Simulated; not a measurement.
# CdS (rock salt): energy and pressure against volume

Aim: for CdS (rock salt), map energy and pressure against volume.

Program: an electronic-structure code. Level of theory: DFT PBE, scalar-relativistic, plane waves, PAW. These are calculated values, not measurements.

### Step 1. The starting structure

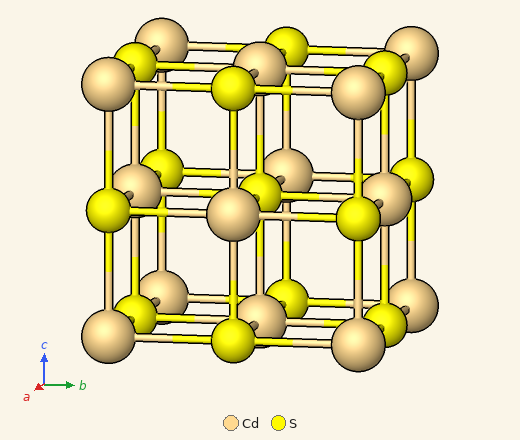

Start, viewed slightly off an axis; cadmium orange, sulfur yellow. Atoms on the faces are drawn again on the opposite ones. The cell drawn here is the conventional one.

Structure file:

```xyz
2
Lattice="0.0000 2.7457 2.7457 2.7457 0.0000 2.7457 2.7457 2.7457 0.0000" Properties=species:S:1:pos:R:3 pbc="T T T"
Cd    0.0000    0.0000    0.0000
S     2.7457    2.7457    2.7457
```

### Step 2. Volume × 1.04

Input file input.yaml:

```yaml
crystal:
  lattice:
    - [0.0, 2.7456619844, 2.7456619844]
    - [2.7456619844, 0.0, 2.7456619844]
    - [2.7456619844, 2.7456619844, 0.0]
  atoms:
    - { symbol: Cd, position: [0.0, 0.0, 0.0] }
    - { symbol: S, position: [0.5, 0.5, 0.5] }
scf:
  occupations: { method: gaussian, width: 0.03 }
output:
  forces: true
  stress: true
  eigenvalues: true
  write_density: true
  write_potential: true
  elf: true
  volumetric_format: npy
hamiltonian:
  xc: pbe
basis:
  ecutwfc: 500
kpoints:
  mp_grid: { grid: [12, 12, 12] }
```

Started as:

```sh
> dft run input.yaml --threads 1 --pin off --max-ram 2867MiB --backend cpu --events-out ev --progress --plain --runs-dir out
```

Output, shortened:

```text
[...]
Pseudopotentials: kind: paw
Pseudopotential: Cd, paw, valence charge 20, recommended cutoff 420 eV (normal), Cd.paw
Pseudopotential: S, paw, valence charge 6, recommended cutoff 420 eV (normal), S.paw
Functional definition: PBE
[...]
Crystal: 2 atoms, lattice volume = 41.397 Å³
Basis set: ecut = 500 eV, 1067 PW (Γ), exchange–correlation on 60×60×60 points (8 copies of the dense FFT grid, shifted against one another)
Bands: 17, of which v1, the nominal top of the filled ones, is band 13 counted from 1 (12 counted from 0)
Symmetry: 48 space group operations
Space group: Fm-3m (ITA 225), of the structure as read, at distance tolerance 3.5e-5 Å
k-points: 72 of 1728
[...]
SCF iter   1: F=—  HF=-9157.560659 eV  |F-HF|=—  |Δ(HF+E_count)|=         —  Δρ=1.25e-3  dr2=6.57e-4  ethr=1.77e-3  ⟨swp⟩=5.0  Hψ=5918  notcnv=0
[...]
SCF iter   6: F=-9157.561472 eV  HF=-9157.561472 eV  |F-HF|=1.39e-9  |Δ(HF+E_count)|=   5.28e-8  Δρ=1.83e-6  dr2=7.60e-10  ethr=3.85e-10  ⟨swp⟩=8.9  Hψ=7687  notcnv=0
[...]
SCF converged after 6 iterations
Free energy (F): -9157.561472 eV
[...]
E sigma→0 (E₀):  -9157.561472 eV
Fermi energy:    9.645026 eV
[...]
--- Forces (eV/Å), atoms counted from 1 ---
  atom   1  Cd    -0.00000000    -0.00000000     0.00000000
  atom   2  S      0.00000000    -0.00000000     0.00000000
[...]
--- Stress (GPa, compression-positive) ---
        0.140060       0.000000       0.000000
       -0.000000       0.140060       0.000000
       -0.000000      -0.000000       0.140060
  P = ⅓ Tr σ = 0.1401 GPa (1.401 kbar)
--- Band table (eV; the first three rows and the last of 72) ---
  k-point 0: bands = ["-92.0550", "-53.1273", "-53.1273", "-53.1273", "-3.2064", "1.9211", "1.9211", "1.9212", "1.9212", "1.9212", "8.7748", "8.7748", "8.7748", "10.3835", "18.6846", "18.6846", "18.6846"]
[...]
```

Run time: 8.6 s. Hardware: 1 thread of Intel Xeon at 2.30GHz, shared host; peak memory 0.42 GiB.

The maps below are laid out on this run's own conventional cell (a, b, c = 5.491, 5.491, 5.491 Å).

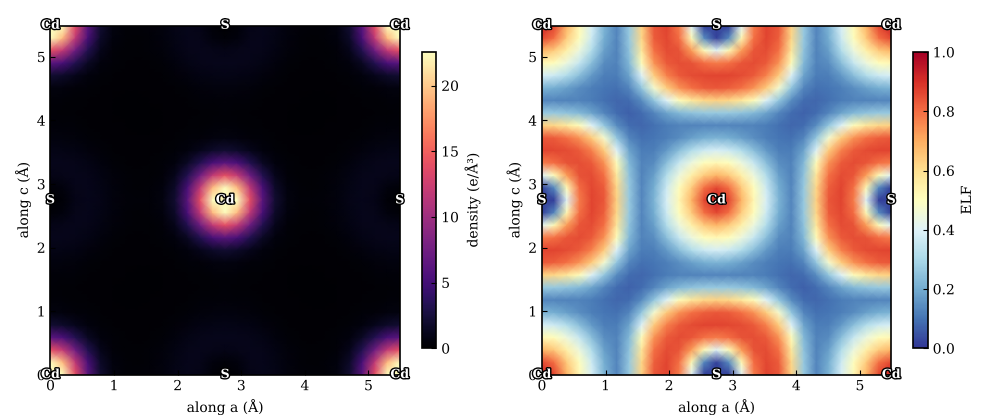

Density (left) and ELF (right) in a lattice plane of the grid's cell (edges 5.49 and 5.49 Å, at 0.000 of the third edge), which holds Cd and S. Only atoms in the plane are labelled; the density scale stops at 22.55 e/Å³. Both are smooth fields of the valence electrons: close to the nuclei they are not physical.

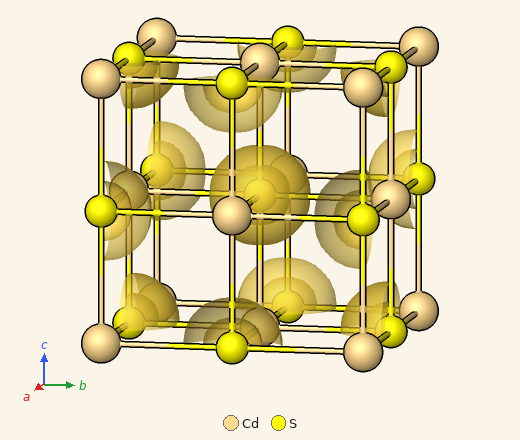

Surface of ELF = 0.80, drawn in one cell.

Maxima of ELF outside the ion cores: 0.86 in the shell around S, 0.8 Å from S.

### Step 3. Volume × 1.01

Input file input.yaml:

```yaml
crystal:
  lattice:
    - [0.0, 2.7190033884, 2.7190033884]
    - [2.7190033884, 0.0, 2.7190033884]
    - [2.7190033884, 2.7190033884, 0.0]
  atoms:
    - { symbol: Cd, position: [0.0, 0.0, 0.0] }
    - { symbol: S, position: [0.5, 0.5, 0.5] }
scf:
  occupations: { method: gaussian, width: 0.03 }
output:
  forces: true
  stress: true
  eigenvalues: true
hamiltonian:
  xc: pbe
basis:
  ecutwfc: 500
kpoints:
  mp_grid: { grid: [12, 12, 12] }
```

Started as:

```sh
> dft run input.yaml --threads 1 --pin off --max-ram 2867MiB --backend cpu --events-out ev --progress --plain --runs-dir out
```

Output, shortened:

```text
[...]
[... 4 set-up lines as earlier in the session ...]
[...]
Crystal: 2 atoms, lattice volume = 40.203 Å³
Basis set: ecut = 500 eV, 965 PW (Γ), exchange–correlation on 60×60×60 points (8 copies of the dense FFT grid, shifted against one another)
Bands: 17, of which v1, the nominal top of the filled ones, is band 13 counted from 1 (12 counted from 0)
[... 1 set-up line as earlier in the session ...]
Space group: Fm-3m (ITA 225), of the structure as read, at distance tolerance 3.4e-5 Å
k-points: 72 of 1728
[...]
SCF iter   1: F=—  HF=-9157.551425 eV  |F-HF|=—  |Δ(HF+E_count)|=         —  Δρ=1.34e-3  dr2=7.59e-4  ethr=1.77e-3  ⟨swp⟩=5.0  Hψ=5927  notcnv=0
[...]
SCF iter   6: F=-9157.552165 eV  HF=-9157.552165 eV  |F-HF|=1.03e-9  |Δ(HF+E_count)|=   3.85e-8  Δρ=1.82e-6  dr2=8.38e-10  ethr=3.85e-10  ⟨swp⟩=5.0  Hψ=5098  notcnv=0
[...]
SCF converged after 6 iterations
Free energy (F): -9157.552165 eV
[...]
E sigma→0 (E₀):  -9157.552165 eV
Fermi energy:    10.133157 eV
[...]
--- Forces (eV/Å), atoms counted from 1 ---
  atom   1  Cd    -0.00000000     0.00000000     0.00000000
  atom   2  S      0.00000000    -0.00000000     0.00000000
[...]
--- Stress (GPa, compression-positive) ---
        2.420461       0.000000       0.000000
        0.000000       2.420461       0.000000
        0.000000       0.000000       2.420461
  P = ⅓ Tr σ = 2.4205 GPa (24.205 kbar)
--- Band table (eV; the first three rows and the last of 72) ---
  k-point 0: bands = ["-91.6056", "-52.6788", "-52.6788", "-52.6788", "-2.9236", "2.3482", "2.3482", "2.3489", "2.3489", "2.3489", "9.1998", "9.1998", "9.1998", "11.0050", "19.1781", "19.1781", "19.1781"]
[...]
```

Wall time 6.7 s (1 thread of Intel Xeon at 2.30GHz, shared host); peak memory 0.41 GiB.

### Step 4. Volume × 0.98

input.yaml: that of step 3 with these lines changed.

```diff
@@ -2,5 +2,5 @@
   lattice:
-    - [0.0, 2.7190033884, 2.7190033884]
-    - [2.7190033884, 0.0, 2.7190033884]
-    - [2.7190033884, 2.7190033884, 0.0]
+    - [0.0, 2.6918115325, 2.6918115325]
+    - [2.6918115325, 0.0, 2.6918115325]
+    - [2.6918115325, 2.6918115325, 0.0]
   atoms:
```

Started as:

```sh
> dft run input.yaml --threads 1 --pin off --max-ram 2867MiB --backend cpu --events-out ev --progress --plain --runs-dir out
```

Output, shortened:

```text
[...]
SCF converged after 6 iterations
Free energy (F): -9157.524378 eV
[...]
E sigma→0 (E₀):  -9157.524378 eV
Fermi energy:    10.653404 eV
[...]
--- Forces (eV/Å), atoms counted from 1 ---
  atom   1  Cd    -0.00000000     0.00000000     0.00000000
  atom   2  S      0.00000000     0.00000000     0.00000000
[...]
--- Stress (GPa, compression-positive) ---
        5.109661      -0.000000       0.000000
        0.000000       5.109661      -0.000000
        0.000000      -0.000000       5.109661
  P = ⅓ Tr σ = 5.1097 GPa (51.097 kbar)
--- Band table (eV; the first three rows and the last of 72) ---
  k-point 0: bands = ["-91.1323", "-52.2065", "-52.2065", "-52.2065", "-2.6260", "2.7968", "2.7968", "2.7980", "2.7980", "2.7980", "9.6512", "9.6512", "9.6512", "11.6687", "19.7014", "19.7014", "19.7014"]
[...]
```

Run time: 4.7 s. Hardware: 1 thread of Intel Xeon at 2.30GHz, shared host; peak memory 0.41 GiB.

### Step 5. Volume × 0.95

Input file input.yaml:

```yaml
crystal:
  lattice:
    - [0.0, 2.6640589215, 2.6640589215]
    - [2.6640589215, 0.0, 2.6640589215]
    - [2.6640589215, 2.6640589215, 0.0]
  atoms:
    - { symbol: Cd, position: [0.0, 0.0, 0.0] }
    - { symbol: S, position: [0.5, 0.5, 0.5] }
scf:
  occupations: { method: gaussian, width: 0.03 }
output:
  forces: true
  stress: true
  eigenvalues: true
  write_density: true
  write_potential: true
  elf: true
  volumetric_format: npy
hamiltonian:
  xc: pbe
basis:
  ecutwfc: 500
kpoints:
  mp_grid: { grid: [12, 12, 12] }
```

Started as:

```sh
> dft run input.yaml --threads 1 --pin off --max-ram 2867MiB --backend cpu --events-out ev --progress --plain --runs-dir out
```

Output, shortened:

```text
[...]
[... 4 set-up lines as earlier in the session ...]
[...]
Crystal: 2 atoms, lattice volume = 37.815 Å³
Basis set: ecut = 500 eV, 941 PW (Γ), exchange–correlation on 60×60×60 points (8 copies of the dense FFT grid, shifted against one another)
Bands: 17, of which v1, the nominal top of the filled ones, is band 13 counted from 1 (12 counted from 0)
[... 2 set-up lines as earlier in the session ...]
k-points: 72 of 1728
[...]
SCF iter   1: F=—  HF=-9157.474229 eV  |F-HF|=—  |Δ(HF+E_count)|=         —  Δρ=1.52e-3  dr2=9.47e-4  ethr=1.77e-3  ⟨swp⟩=5.0  Hψ=5889  notcnv=0
[...]
SCF iter   6: F=-9157.474796 eV  HF=-9157.474796 eV  |F-HF|=1.08e-9  |Δ(HF+E_count)|=   2.03e-8  Δρ=1.43e-6  dr2=3.63e-10  ethr=3.85e-10  ⟨swp⟩=7.4  Hψ=6660  notcnv=0
[...]
SCF converged after 6 iterations
Free energy (F): -9157.474796 eV
[...]
E sigma→0 (E₀):  -9157.474796 eV
Fermi energy:    11.208771 eV
[...]
--- Forces (eV/Å), atoms counted from 1 ---
  atom   1  Cd    -0.00000000     0.00000000    -0.00000000
  atom   2  S      0.00000000    -0.00000000     0.00000000
[...]
--- Stress (GPa, compression-positive) ---
        8.282534      -0.000000       0.000000
       -0.000000       8.282534       0.000000
        0.000000       0.000000       8.282534
  P = ⅓ Tr σ = 8.2825 GPa (82.825 kbar)
--- Band table (eV; the first three rows and the last of 72) ---
  k-point 0: bands = ["-90.6333", "-51.7086", "-51.7086", "-51.7086", "-2.3122", "3.2686", "3.2686", "3.2703", "3.2703", "3.2703", "10.1316", "10.1316", "10.1316", "12.3787", "20.2575", "20.2575", "20.2575"]
[...]
```

It took 7.4 s on 1 thread of Intel Xeon at 2.30GHz, shared host; peak memory 0.41 GiB.

Axes a, b and c in the maps are those of this run's conventional cell (a, b, c = 5.328, 5.328, 5.328 Å).

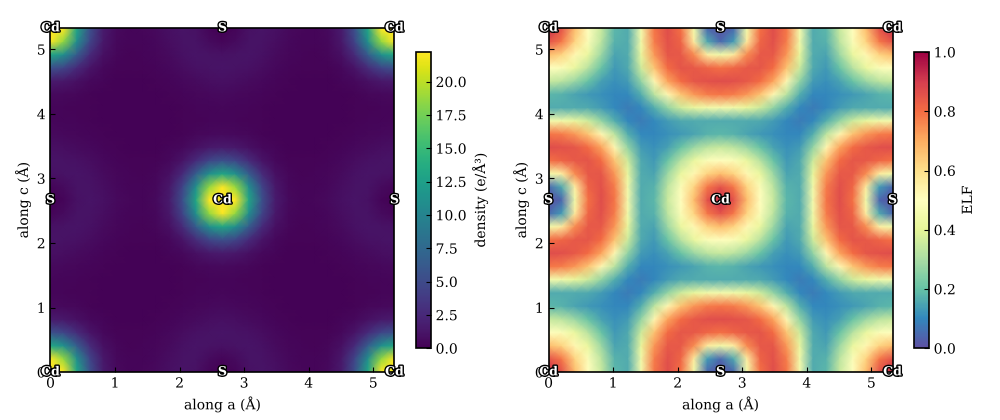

Density (left) and ELF (right) in a lattice plane of the grid's cell (edges 5.33 and 5.33 Å, at 0.000 of the third edge), which holds Cd and S. Only atoms in the plane are labelled; the density scale stops at 22.22 e/Å³. Both are smooth fields of the valence electrons: close to the nuclei they are not physical.

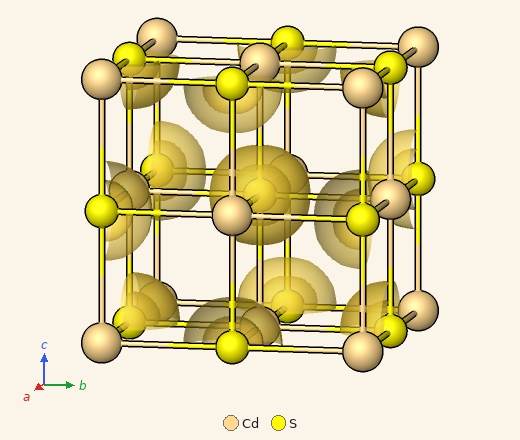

Surface of ELF = 0.80, drawn in one cell.

Maxima of ELF outside the ion cores: 0.86 in the shell around S, 0.8 Å from S.

### Step 6. Volume × 0.92

Input file input.yaml:

```yaml
crystal:
  lattice:
    - [0.0, 2.6357157191, 2.6357157191]
    - [2.6357157191, 0.0, 2.6357157191]
    - [2.6357157191, 2.6357157191, 0.0]
  atoms:
    - { symbol: Cd, position: [0.0, 0.0, 0.0] }
    - { symbol: S, position: [0.5, 0.5, 0.5] }
scf:
  occupations: { method: gaussian, width: 0.03 }
output:
  forces: true
  stress: true
  eigenvalues: true
hamiltonian:
  xc: pbe
basis:
  ecutwfc: 500
kpoints:
  mp_grid: { grid: [12, 12, 12] }
```

Started as:

```sh
> dft run input.yaml --threads 1 --pin off --max-ram 2867MiB --backend cpu --events-out ev --progress --plain --runs-dir out
```

Output, shortened:

```text
[...]
[... 4 set-up lines as earlier in the session ...]
[...]
Crystal: 2 atoms, lattice volume = 36.621 Å³
Basis set: ecut = 500 eV, 941 PW (Γ), exchange–correlation on 60×60×60 points (8 copies of the dense FFT grid, shifted against one another)
Bands: 17, of which v1, the nominal top of the filled ones, is band 13 counted from 1 (12 counted from 0)
[... 1 set-up line as earlier in the session ...]
Space group: Fm-3m (ITA 225), of the structure as read, at distance tolerance 3.3e-5 Å
k-points: 72 of 1728
[...]
SCF iter   1: F=—  HF=-9157.399005 eV  |F-HF|=—  |Δ(HF+E_count)|=         —  Δρ=1.59e-3  dr2=1.02e-3  ethr=1.77e-3  ⟨swp⟩=4.9  Hψ=5863  notcnv=0
[...]
SCF iter   6: F=-9157.399488 eV  HF=-9157.399488 eV  |F-HF|=1.06e-9  |Δ(HF+E_count)|=   1.71e-8  Δρ=1.21e-6  dr2=2.02e-10  ethr=3.45e-10  ⟨swp⟩=2.2  Hψ=4235  notcnv=0
[...]
SCF converged after 6 iterations
Free energy (F): -9157.399488 eV
[...]
E sigma→0 (E₀):  -9157.399488 eV
Fermi energy:    11.802268 eV
[...]
--- Forces (eV/Å), atoms counted from 1 ---
  atom   1  Cd    -0.00000000     0.00000000     0.00000000
  atom   2  S      0.00000000    -0.00000000    -0.00000000
[...]
--- Stress (GPa, compression-positive) ---
       12.029758       0.000000       0.000000
       -0.000000      12.029758      -0.000000
        0.000000       0.000000      12.029758
  P = ⅓ Tr σ = 12.0298 GPa (120.298 kbar)
--- Band table (eV; the first three rows and the last of 72) ---
  k-point 0: bands = ["-90.1062", "-51.1828", "-51.1828", "-51.1828", "-1.9805", "3.7656", "3.7656", "3.7676", "3.7676", "3.7676", "10.6438", "10.6438", "10.6438", "13.1397", "20.8494", "20.8494", "20.8494"]
[...]
```

It took 4.4 s on 1 thread of Intel Xeon at 2.30GHz, shared host; peak memory 0.41 GiB.

### Step 7. Volume × 0.89

input.yaml: that of step 6 with these lines changed.

```diff
@@ -2,5 +2,5 @@
   lattice:
-    - [0.0, 2.6357157191, 2.6357157191]
-    - [2.6357157191, 0.0, 2.6357157191]
-    - [2.6357157191, 2.6357157191, 0.0]
+    - [0.0, 2.6067494651, 2.6067494651]
+    - [2.6067494651, 0.0, 2.6067494651]
+    - [2.6067494651, 2.6067494651, 0.0]
   atoms:
```

Started as:

```sh
> dft run input.yaml --threads 1 --pin off --max-ram 2867MiB --backend cpu --events-out ev --progress --plain --runs-dir out
```

Output, shortened:

```text
[...]
[... 4 set-up lines as earlier in the session ...]
[...]
Crystal: 2 atoms, lattice volume = 35.426 Å³
Basis set: ecut = 500 eV, 893 PW (Γ), exchange–correlation on 54×54×54 points (8 copies of the dense FFT grid, shifted against one another)
Bands: 17, of which v1, the nominal top of the filled ones, is band 13 counted from 1 (12 counted from 0)
[... 2 set-up lines as earlier in the session ...]
k-points: 72 of 1728
[...]
SCF iter   1: F=—  HF=-9157.293507 eV  |F-HF|=—  |Δ(HF+E_count)|=         —  Δρ=1.66e-3  dr2=1.08e-3  ethr=1.77e-3  ⟨swp⟩=5.2  Hψ=5908  notcnv=0
[...]
SCF iter   6: F=-9157.293772 eV  HF=-9157.293772 eV  |F-HF|=8.66e-10  |Δ(HF+E_count)|=   1.35e-8  Δρ=1.06e-6  dr2=1.38e-10  ethr=2.95e-10  ⟨swp⟩=2.1  Hψ=4234  notcnv=0
[...]
SCF converged after 6 iterations
Free energy (F): -9157.293772 eV
[...]
E sigma→0 (E₀):  -9157.293772 eV
Fermi energy:    12.437663 eV
[...]
--- Forces (eV/Å), atoms counted from 1 ---
  atom   1  Cd    -0.00000000     0.00000000     0.00000000
  atom   2  S      0.00000000    -0.00000000     0.00000000
[...]
--- Stress (GPa, compression-positive) ---
       16.461713       0.000000       0.000000
        0.000000      16.461713       0.000000
       -0.000000      -0.000000      16.461713
  P = ⅓ Tr σ = 16.4617 GPa (164.617 kbar)
--- Band table (eV; the first three rows and the last of 72) ---
  k-point 0: bands = ["-89.5485", "-50.6267", "-50.6267", "-50.6267", "-1.6290", "4.2898", "4.2898", "4.2921", "4.2921", "4.2921", "11.1910", "11.1910", "11.1910", "13.9568", "21.4810", "21.4810", "21.4810"]
[...]
```

Run time: 4.7 s. Hardware: 1 thread of Intel Xeon at 2.30GHz, shared host; peak memory 0.38 GiB.

### Step 8. Energy and pressure against volume

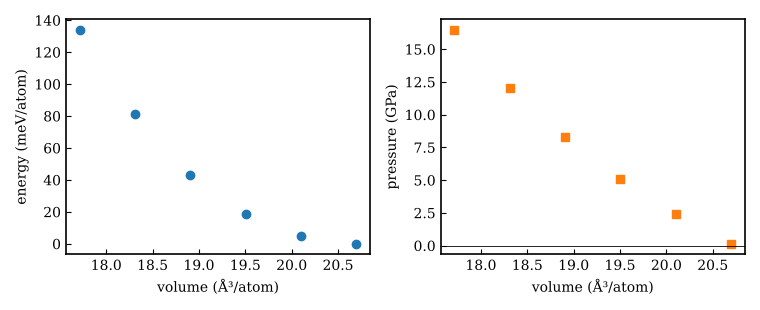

Energy and pressure against volume.

### Step 9. Results

| step | volume (Å³/atom) | pressure (GPa) | energy above the lowest (meV/atom) | gap on the mesh (eV) | time |
| --- | --- | --- | --- | --- | --- |
| 2 | 20.70 | 0.1 | 0.0 | 0.26 | 8.6 s |
| 3 | 20.10 | 2.4 | 4.7 | 0.26 | 6.7 s |
| 4 | 19.50 | 5.1 | 18.5 | 0.26 | 4.7 s |
| 5 | 18.91 | 8.3 | 43.3 | 0.24 | 7.4 s |
| 6 | 18.31 | 12.0 | 81.0 | 0.23 | 4.4 s |
| 7 | 17.71 | 16.5 | 133.8 | 0.21 | 4.7 s |

In words: The minimum isn't bracketed, so no modulus is quoted.
